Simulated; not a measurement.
# C: a closer look at a trial structure, part 3 of 4

This session takes a relaxed cell of C and sets out to fit an equation of state.

DFT PBE, scalar-relativistic, plane waves, PAW. The steps go on from the part before.

**5. The cell scaled to 0.94 of its volume**

Input file input.yaml:

```yaml
crystal:
  lattice:
    - [2.1134434616, -1.2202263824, -0.017875653]
    - [2.1134434616, 1.2202263824, -0.017875653]
    - [-0.2724777285, 0.0, 4.0872637125]
  atoms:
    - { symbol: C, position: [0.3333341544, 0.3333341544, 1.0709e-06] }
    - { symbol: C, position: [0.6666658456, 0.6666658456, 0.9999989291] }
basis:
  ecutwfc: 420
kpoints:
  mp_grid: { grid: [12, 12, 8] }
hamiltonian:
  xc: pbe
scf:
  occupations: { method: gaussian, width: 0.02 }
output:
  forces: true
  stress: true
  eigenvalues: true
  write_density: true
  write_potential: true
  elf: true
  volumetric_format: npy
relax:
  adjacent_minimum: "off"
  f_tol: 0.01
  max_steps: 30
  cell: { stress_tol: 0.1, fix: [volume] }
```

Command:

```bash
> dft run input.yaml --threads 1 --pin off --max-ram 2560MiB --backend cpu --events-out ev --progress --plain --runs-dir out
```

The program printed, cut to the lines that bear on the results:

```text
[...]
relax step   6: F+E_penalty+E_count = -501.88064131 eV  Δ(F+E_penalty+E_count) = -4.182e-5 eV  max|allowed force component| = 3.930e-4 eV/Å  Δτ_max = 0.0000 Å  P = +0.387 GPa  Ω = 21.069 Å³  fix = [volume]  reactions: volume +0.387 GPa  stress off target by 7.10e-2 GPa on what of the cell [...]
SCF converged after 4 iterations
Free energy (F): -501.880641 eV
[...]
E sigma→0 (E₀):  -501.880641 eV
[...]
  cell:  # Å, volume = 21.0692 Å³
    - [2.1349222026531076, -1.23273415781943, -0.038334115386123746]
    - [2.1349222026531076, 1.23273415781943, -0.038334115386123746]
    - [-0.3154784706383286, 4.2151794958998235e-18, 4.008495802949616]
  atoms:
    - { symbol: C, position: [0.33333398177251977, 0.33333398177251977, 1.5235740359496527e-6] }
    - { symbol: C, position: [0.6666660182274801, 0.6666660182274801, 0.9999984764259641] }
```

It took 52 s on 1 thread of Intel Xeon at 2.50GHz (Skylake/Cascade Lake), shared host; peak memory 0.37 GiB.

Axes a, b and c in the maps are those of this run's conventional cell (a, b, c = 4.271, 2.465, 4.021 Å).

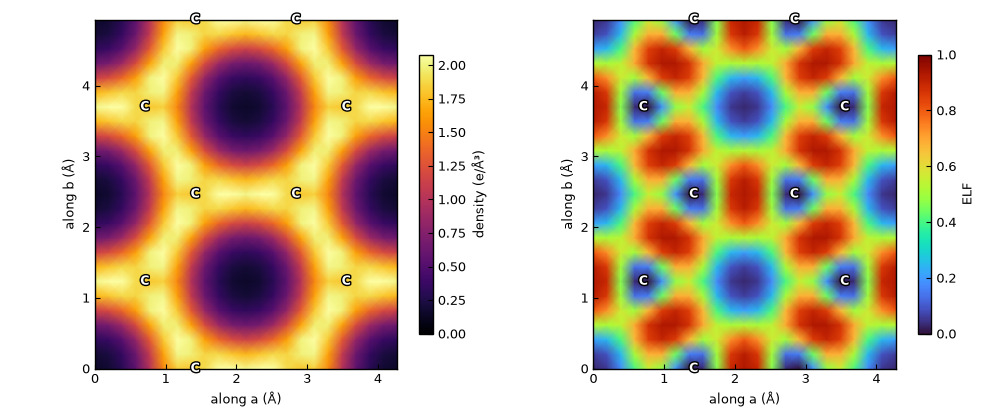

Density (left) and ELF (right) in a lattice plane of the grid's cell (edges 4.27 and 2.47 Å, at 0.000 of the third edge), which holds C. Only atoms in the plane are labelled. Both are smooth fields of the valence electrons: close to the nuclei they are not physical.

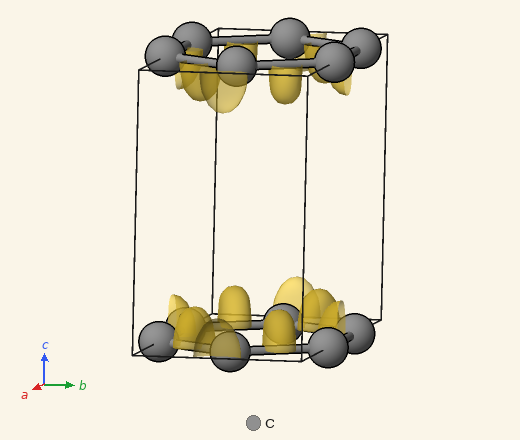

Surface of ELF = 0.85, drawn in one cell.

Maxima of ELF outside the ion cores: 0.93 on the C–C line, 0.7 Å from C.

**6. Volume × 1.06**

Input file input.yaml:

```yaml
crystal:
  lattice:
    - [2.1567362345, -1.2452129158, -0.0163688857]
    - [2.1567362345, 1.2452129158, -0.0163688857]
    - [-0.2725451774, 0.0, 4.4254675199]
  atoms:
    - { symbol: C, position: [0.3333332919, 0.3333332919, 3.993e-07] }
    - { symbol: C, position: [0.6666667081, 0.6666667081, 0.9999996007] }
basis:
  ecutwfc: 420
kpoints:
  mp_grid: { grid: [12, 12, 8] }
hamiltonian:
  xc: pbe
scf:
  occupations: { method: gaussian, width: 0.02 }
output:
  forces: true
  stress: true
  eigenvalues: true
relax:
  adjacent_minimum: "off"
  f_tol: 0.01
  max_steps: 30
  cell: { stress_tol: 0.1, fix: [volume] }
```

Command:

```bash
> dft run input.yaml --threads 1 --pin off --max-ram 2560MiB --backend cpu --events-out ev --progress --plain --runs-dir out
```

The program printed, cut to the lines that bear on the results:

```text
[...]
relax step   4: F+E_penalty+E_count = -501.88181709 eV  Δ(F+E_penalty+E_count) = -4.112e-4 eV  max|allowed force component| = 1.187e-4 eV/Å  Δτ_max = 0.0000 Å  P = -0.165 GPa  Ω = 23.759 Å³  fix = [volume]  reactions: volume -0.165 GPa  stress off target by 9.94e-2 GPa on what of the cell [...]
SCF converged after 5 iterations
Free energy (F): -501.881817 eV
[...]
E sigma→0 (E₀):  -501.881804 eV
[...]
  cell:  # Å, volume = 23.7589 Å³
    - [2.136624050916986, -1.2336132722055906, -0.01661289440937223]
    - [2.136624050916986, 1.2336132722055906, -0.016612894409372234]
    - [-0.2698694124021554, -9.52474396702663e-18, 4.5091197199531745]
  atoms:
    - { symbol: C, position: [0.3333335805159965, 0.3333335805159965, 3.9082836298439533e-7] }
    - { symbol: C, position: [0.6666664194840032, 0.6666664194840032, 0.999999609171637] }
```

It took 36 s on 1 thread of Intel Xeon at 2.50GHz (Skylake/Cascade Lake), shared host; peak memory 0.38 GiB.

**7. Volume × 0.91**

Input file input.yaml:

```yaml
crystal:
  lattice:
    - [2.1119642706, -1.2194779244, -0.0379218886]
    - [2.1119642706, 1.2194779244, -0.0379218886]
    - [-0.3120859661, 0.0, 3.9653903567]
  atoms:
    - { symbol: C, position: [0.3333339818, 0.3333339818, 1.5236e-06] }
    - { symbol: C, position: [0.6666660182, 0.6666660182, 0.9999984764] }
basis:
  ecutwfc: 420
kpoints:
  mp_grid: { grid: [12, 12, 8] }
hamiltonian:
  xc: pbe
scf:
  occupations: { method: gaussian, width: 0.02 }
output:
  forces: true
  stress: true
  eigenvalues: true
relax:
  adjacent_minimum: "off"
  f_tol: 0.01
  max_steps: 30
  cell: { stress_tol: 0.1, fix: [volume] }
```

Command:

```bash
> dft run input.yaml --threads 1 --pin off --max-ram 2560MiB --backend cpu --events-out ev --progress --plain --runs-dir out
```

The program printed, cut to the lines that bear on the results:

```text
[...]
relax step  10: F+E_penalty+E_count = -501.87915661 eV  Δ(F+E_penalty+E_count) = -1.058e-4 eV  max|allowed force component| = 5.039e-4 eV/Å  Δτ_max = 0.0000 Å  P = +0.560 GPa  Ω = 20.397 Å³  fix = [volume]  reactions: volume +0.560 GPa  stress off target by 7.93e-2 GPa on what of the cell [...]
SCF converged after 4 iterations
Free energy (F): -501.879157 eV
[...]
E sigma→0 (E₀):  -501.879157 eV
[...]
  cell:  # Å, volume = 20.3968 Å³
    - [2.1327717171793097, -1.2325406900129285, -0.09710652142705913]
    - [2.1327717171793097, 1.2325406900129285, -0.09710652142705914]
    - [-0.4274758127310784, -1.5049591862299344e-17, 3.899060618844517]
  atoms:
    - { symbol: C, position: [0.3333346839499954, 0.3333346839499954, 5.626098715679623e-6] }
    - { symbol: C, position: [0.6666653160500047, 0.6666653160500047, 0.9999943739012845] }
```

Run time: 81 s. Hardware: 1 thread of Intel Xeon at 2.50GHz (Skylake/Cascade Lake), shared host; peak memory 0.37 GiB.

**8. The cell scaled to 1.10 of its volume**

Input file input.yaml:

```yaml
crystal:
  lattice:
    - [2.1631686788, -1.2489392278, -0.0168192869]
    - [2.1631686788, 1.2489392278, -0.0168192869]
    - [-0.2732221703, 0.0, 4.5651393576]
  atoms:
    - { symbol: C, position: [0.3333335805, 0.3333335805, 3.908e-07] }
    - { symbol: C, position: [0.6666664195, 0.6666664195, 0.9999996092] }
basis:
  ecutwfc: 420
kpoints:
  mp_grid: { grid: [12, 12, 8] }
hamiltonian:
  xc: pbe
scf:
  occupations: { method: gaussian, width: 0.02 }
output:
  forces: true
  stress: true
  eigenvalues: true
relax:
  adjacent_minimum: "off"
  f_tol: 0.01
  max_steps: 30
  cell: { stress_tol: 0.1, fix: [volume] }
```

Command:

```bash
> dft run input.yaml --threads 1 --pin off --max-ram 2560MiB --backend cpu --events-out ev --progress --plain --runs-dir out
```

The program printed, cut to the lines that bear on the results:

```text
[...]
relax step   6: F+E_penalty+E_count = -501.88138392 eV  Δ(F+E_penalty+E_count) = -4.358e-6 eV  max|allowed force component| = 8.380e-5 eV/Å  Δτ_max = 0.0000 Å  P = -0.088 GPa  Ω = 24.655 Å³  fix = [volume]  reactions: volume -0.088 GPa  stress off target by 2.09e-3 GPa on what of the cell [...]
SCF converged after 4 iterations
Free energy (F): -501.881384 eV
[...]
E sigma→0 (E₀):  -501.881358 eV
[...]
  cell:  # Å, volume = 24.6555 Å³
    - [2.1363466983595445, -1.2334542394264194, -0.016574694966584657]
    - [2.1363466983595445, 1.2334542394264194, -0.016574694966584657]
    - [-0.2684220829650089, 0.0, 4.68039053445495]
  atoms:
    - { symbol: C, position: [0.33333330669298383, 0.33333330669298383, -1.4375332448588254e-7] }
    - { symbol: C, position: [0.6666666933070161, 0.6666666933070161, 1.0000001437533244] }
```

It took 52 s on 1 thread of Intel Xeon at 2.50GHz (Skylake/Cascade Lake), shared host; peak memory 0.39 GiB.

**9. Changed: ecutwfc 500 eV, pseudopotentials.kind paw, pseudopotentials.source jth**

Input file input.yaml:

```yaml
crystal:
  lattice:
    - [2.1363466984, -1.2334542394, -0.016574695]
    - [2.1363466984, 1.2334542394, -0.016574695]
    - [-0.268422083, 0.0, 4.6803905345]
  atoms:
    - { symbol: C, position: [0.3333333067, 0.3333333067, -1.438e-07] }
    - { symbol: C, position: [0.6666666933, 0.6666666933, 1.0000001438] }
basis:
  ecutwfc: "500 eV"
kpoints:
  mp_grid: { grid: [12, 12, 8] }
hamiltonian:
  xc: pbe
  pseudopotentials: { kind: paw, source: jth }
scf:
  occupations: { method: gaussian, width: 0.02 }
output:
  forces: true
  eigenvalues: true
  stress: true
```

Command:

```bash
> dft run input.yaml --threads 1 --pin off --max-ram 2560MiB --backend cpu --events-out ev --progress --plain --runs-dir out
```

The program printed, cut to the lines that bear on the results:

```text
Warning: basis.ecutwfc = 500 eV is below the records' recommended 780 eV, and the density's cutoff is lower with it unless basis.ecutrho_ratio is high enough to keep the records' density cutoff: compare with a run at a higher cutoff
Warning: <dir> the checks of this C dataset prove no rule for summing its radial tables, as where they were carried onto another mesh than they were made on, and Gregory's rule is taken, under which a leading mesh point left out moves its sums only by what lay on the interval it spanned. [...]
Warning: RAYON_NUM_THREADS=1 ignored (pool sized by the plan → 1); use --threads N
[...]
[... 1 set-up line as earlier in the session ...]
[...]
SCF converged after 6 iterations
Free energy (F): -501.886156 eV
[...]
E sigma→0 (E₀):  -501.886130 eV
Entropy (-TS):   -0.000052 eV (-0.026 meV/atom)
Fermi energy:    3.826075 eV
[...]
--- Forces (eV/Å), atoms counted from 1 ---
  atom   1  C     -0.00008088    -0.00000000     0.00005178
  atom   2  C      0.00008088     0.00000000    -0.00005178
[...]
--- Stress (GPa, compression-positive) ---
       -0.294325      -0.000000       0.002517
       -0.000000      -0.295986       0.000000
        0.002517       0.000000      -0.091527
  P = ⅓ Tr σ = -0.2273 GPa (-2.273 kbar)
--- Band table (eV; the first three rows and the last of 320) ---
  k-point 0: bands = ["-15.6937", "-3.6515", "0.7835", "0.7836", "6.7056", "12.1314", "12.1316", "15.2433"]
[...]
```

Wall time 11 s (1 thread of Intel Xeon at 2.50GHz (Skylake/Cascade Lake), shared host); peak memory 0.39 GiB.

```tsv
run	ending	energy change	pressure (GPa)	gap (eV)	force (eV/Å)	cycles	time
step 8	converged	-	-0.1	0.00	0.00	-	52 s
variant	converged	not comparable	-0.2	0.00	0.00	6	11 s
```

Total energies don't compare across a change of potentials; pressure, gap, moments and forces, where computed, barely move. The cutoff is under what these potentials recommend, as the log warns, so basis error is mixed in.

(Part 3 of 4 ends here.)
